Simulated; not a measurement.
# What density does to amorphous 50ZnO–25In₂O₃–25Ga₂O₃ (mol %)

Eight cells of 84 atoms were melted with the machine-learned potential MACE-MP-0b2 and cooled within 2.7 ps, then relaxed with PBE at fixed density. Neighbours are counted within 2.8 Å of In, 2.4 Å of Ga and 2.6 Å of Zn in all cells; bars show the error that counting so few atoms brings.

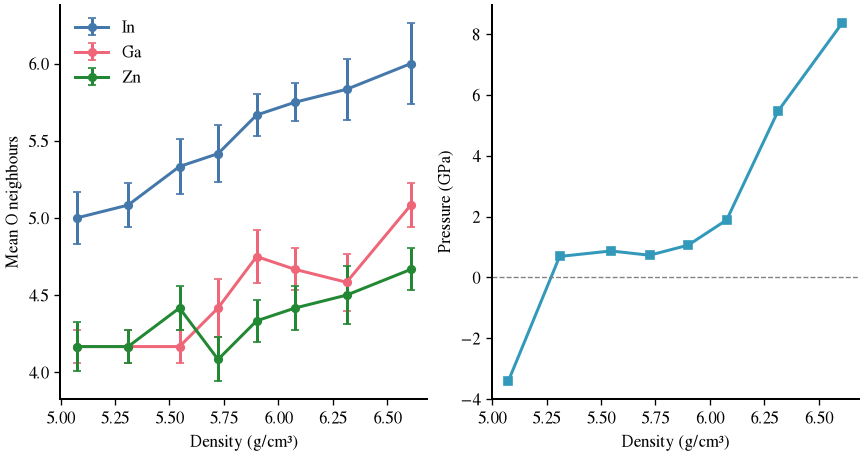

The mean number of O neighbours of an In atom rises from 5.00 at 5.074 g/cm³ to 6.00 at 6.608 g/cm³. The mean number of O neighbours of a Ga atom rises from 4.17 at 5.074 g/cm³ to 5.08 at 6.608 g/cm³. The mean number of O neighbours of a Zn atom tends to rise, from 4.17 at 5.074 g/cm³ to 4.67 at 6.608 g/cm³, though cells this small scatter. PBE finds no pressure at about 5.27 g/cm³, the density at which such a cell would rest; so small a cell, quenched this fast, needn't agree with the real solid.

Unless a measurement is named, the values are calculated.

Wall times of the underlying runs (relaxation of atoms, PBE, ZnInGaO4, 84 atoms, k-mesh 1×1×1, cutoff 420 eV), on shared hosts:

| hardware | runs | wall time |
| --- | --- | --- |
| 4 threads of Arm Neoverse V2 | 3 | 2.8 to 6.9 min each |
| 4 threads of Intel Xeon Platinum 8488C (Sapphire Rapids) | 2 | 1.8 to 2.4 min each |
| 4 threads of Arm Neoverse V1 | 3 | 98 s to 8.9 min each |
